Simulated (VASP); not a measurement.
# How biaxial strain in the (001) plane changes BN (F-43m), part 2 of 2

Strain engineering needs slopes: what does biaxial strain in the (001) plane do to the lattice and the band edges of BN?

VASP 6.6.1, plane waves and PAW; the level of theory is named at each step.

So far. Step 5 (Band edges, r2SCAN): The run ends at a pressure of 12.89 GPa.

### 6. The table

Runs beyond LDA use the data sets made with LDA; this shifts their levels slightly, and their total energies have another zero (at TB-mBJ, which has no energy functional, they mean nothing).

The other members went through these steps as far as the tables show, with the same cutoff and, step by step, the same mesh; 41 runs are not shown. The session took 0.44 core hours (wall time by ranks) on a shared machine.

| in-plane strain (%) | strain along the normal (%) | in-plane stress, tension positive (GPa) | energy above the unstrained row (meV/atom) | gap on the mesh, LDA (eV) |
| --- | --- | --- | --- | --- |
| -2.000 | 0.930 | -19.948 | 14.394 | 4.127 |
| -1.500 | 0.700 | -14.695 | 8.116 | 4.190 |
| -1.000 | 0.469 | -9.627 | 3.659 | 4.252 |
| -0.500 | 0.237 | -4.738 | 0.969 | 4.314 |
| 0 | 0.004 | -0.021 | 0.000 | 4.375 |
| 0.500 | -0.230 | 4.529 | 0.703 | 4.231 |
| 1.000 | -0.467 | 8.916 | 3.009 | 4.092 |
| 1.500 | -0.704 | 13.149 | 6.879 | 3.956 |
| 2.000 | -0.942 | 17.230 | 12.266 | 3.825 |

Slopes at zero strain, from cubics through all rows: strain ratio -0.467, stress over strain 926 GPa. For a cubic crystal strained in (001) the ratio is −2C₁₂/C₁₁.

Band edges at TB-mBJ, counted from the valence-band top at Γ, with one row partly withheld:

| in-plane strain (%) | gap (eV) | conduction band at Γ (eV) | Δ or X valley along z (eV) | Δ or X valley along x (eV) | L valley along [111] (eV) | L valley along [-111] (eV) | second valence level below the top (eV) | third valence level below the top (eV) |
| --- | --- | --- | --- | --- | --- | --- | --- | --- |
| -2.000 | 5.557 | 10.396 | 6.073 | 5.557 | 11.283 | 11.283 | 0.000 | 0.334 |
| -1.500 | 5.622 | 10.397 | ? | 5.622 | 11.363 | 11.363 | 0.000 | 0.246 |
| -1.000 | 5.686 | 10.399 | 5.938 | 5.686 | 11.408 | 11.408 | 0.000 | 0.162 |
| -0.500 | 5.748 | 10.401 | 5.873 | 5.748 | 11.408 | 11.408 | 0.000 | 0.080 |
| 0 | 5.809 | 10.403 | 5.810 | 5.809 | 11.359 | 11.359 | 0.000 | 0.000 |
| 0.500 | 5.672 | 10.289 | 5.672 | 5.793 | 11.195 | 11.195 | 0.076 | 0.076 |
| 1.000 | 5.538 | 10.178 | 5.538 | 5.778 | 11.011 | 11.011 | 0.150 | 0.150 |
| 1.500 | 5.408 | 10.070 | 5.408 | 5.764 | 10.815 | 10.815 | 0.221 | 0.221 |
| 2.000 | 5.282 | 9.965 | 5.282 | 5.752 | 10.614 | 10.614 | 0.289 | 0.289 |

Band edges at r2SCAN, counted from the valence-band top at Γ:

| in-plane strain (%) | gap (eV) | conduction band at Γ (eV) | Δ or X valley along z (eV) | Δ or X valley along x (eV) | L valley along [111] (eV) | L valley along [-111] (eV) | second valence level below the top (eV) | third valence level below the top (eV) |
| --- | --- | --- | --- | --- | --- | --- | --- | --- |
| -2.000 | 4.754 | 9.627 | 5.317 | 4.754 | 10.900 | 10.900 | 0.000 | 0.324 |
| -1.500 | 4.818 | 9.631 | 5.236 | 4.818 | 11.018 | 11.018 | 0.000 | 0.239 |
| -1.000 | 4.881 | 9.636 | 5.157 | 4.881 | 11.116 | 11.116 | 0.000 | 0.157 |
| -0.500 | 4.944 | 9.640 | 5.081 | 4.944 | 11.172 | 11.172 | 0.000 | 0.077 |
| 0 | 5.005 | 9.645 | 5.006 | 5.005 | 11.139 | 11.139 | 0.000 | 0.000 |
| 0.500 | 4.860 | 9.525 | 4.860 | 4.992 | 10.955 | 10.955 | 0.073 | 0.073 |
| 1.000 | 4.718 | 9.407 | 4.718 | 4.981 | 10.740 | 10.740 | 0.145 | 0.145 |
| 1.500 | 4.580 | 9.292 | 4.580 | 4.971 | 10.516 | 10.516 | 0.213 | 0.213 |
| 2.000 | 4.447 | 9.181 | 4.447 | 4.962 | 10.291 | 10.291 | 0.280 | 0.280 |

### 7. Working out the slope

The quantity to fit is the splitting of the Δ or X valleys (z less x) at TB-mBJ: 0.516, 0.253, 0.125, 0.001, -0.121, -0.240, -0.356, -0.470 eV in the rows shown.

Fitting a parabola to the 8 known rows (d: strain along the axis less the strain across it, in %) gives E = 0.002804 d² + 0.1679 d + 2.11e-5 in eV; the residuals are 1.4e-4 eV r.m.s.

For the withheld row, d = 2.200, the fit gives 0.3830 eV.

### 8. Checking the prediction

The calculation gives 0.3830 eV, so the prediction is right to the last digit shown.

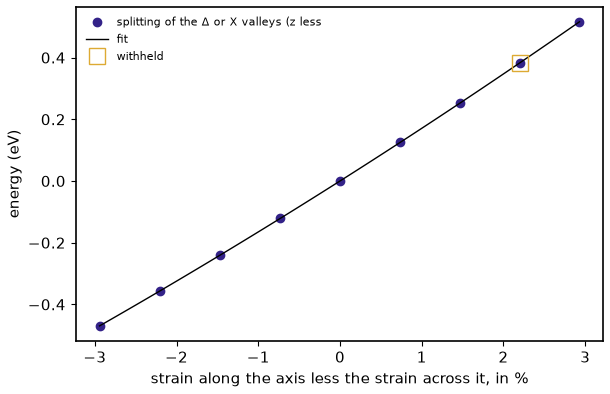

The rows, the fit and the withheld row.

The splitting is Ξu times d, with d as a fraction, so the linear term gives Ξu = 16.8 eV.

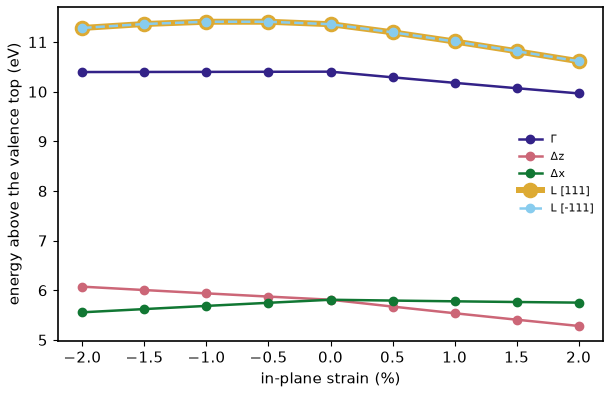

Conduction valleys at TB-mBJ.

### 9. What came out

| Quantity | Value |
| --- | --- |
| ratio of normal to in-plane strain | -0.467 |
| biaxial modulus | 926 GPa |
| gap of the unstrained cell, TB-mBJ | 5.81 eV |
| gap of the unstrained cell, r2SCAN | 5.01 eV |
| shear deformation potential Ξu of the Δ or X valleys | 16.8 eV |
| error of the predicted row | 0.0 meV |
| valence shear potential \|b\|, TB-mBJ | 3.54 eV |

What this shows: As a check, the curvature of the energy gives 928 GPa for the same modulus (energy per volume = M × strain²), 0 % from the slope of the stress. The energy also has a linear term worth 0.36 GPa that the stress column lacks, a mark of the finite basis. At TB-mBJ the lowest conduction valley is Δ or X throughout, and the gap runs between 5.28 and 5.81 eV. At r2SCAN the lowest conduction valley is Δ or X throughout, and the gap runs between 4.45 and 5.01 eV. Without spin-orbit coupling the three valence levels split by 3|b| times the difference of the strains; the rows within 1 % give |b| = 3.54 eV. Hole masses are left out throughout, since the top bands are degenerate or cross in many series; of conduction masses, those of the Γ, L and (for Si and Ge under (001) strain) Δ valleys are kept where they change by under an eighth between rows. TB-mBJ is a potential fitted for gaps; it has no energy functional, so its total energies and forces mean nothing, and its bands tend to come out too narrow. r2SCAN opens gaps somewhat over GGA but leaves them below measured values as a rule. Spin-orbit coupling is left out at TB-mBJ and r2SCAN, so the valence splittings there lack it. Δ or X levels are the lowest on their line, refined by a parabola unless they lie at X; the gap is read from all points sampled and can differ from the lowest valley by some meV, or by tens of meV where strain moves the valence top off Γ. Temperature, zero-point motion and excitons are left out.

Wall times in the study that this comes from, which may hold more runs than are used here (VASP, BN, 2 atoms, cutoff 600 eV), on shared hosts:

| run | level | k-mesh | hardware | runs | wall time |
| --- | --- | --- | --- | --- | --- |
| cell relaxation | LDA | 14×14×14 | 8 MPI ranks of Intel Xeon Platinum 8259CL at 2.50GHz (Skylake/Cascade Lake) | 2 | 3.2 to 5.2 s each |
| relaxation of atoms | LDA | 14×14×14 | 2 MPI ranks of Intel Xeon Platinum 8259CL at 2.50GHz (Skylake/Cascade Lake) | 22 | 5.2 to 16 s each |
| SCF and bands | TB-mBJ | 11×11×11 | 2 MPI ranks of Intel Xeon Platinum 8259CL at 2.50GHz (Skylake/Cascade Lake) | 9 | 23 to 28 s each |
| SCF and bands | r2SCAN | 11×11×11 | 2 MPI ranks of Intel Xeon Platinum 8259CL at 2.50GHz (Skylake/Cascade Lake) | 9 | 26 to 31 s each |

[Hosts, paths, dates, database ids (printed as entryN), source tags and the programs' standing remarks are cut or masked in the printed files.]

[In band tables of VASP the shares of atoms and orbitals are scaled to a sum of 1 inside the atoms' spheres.]
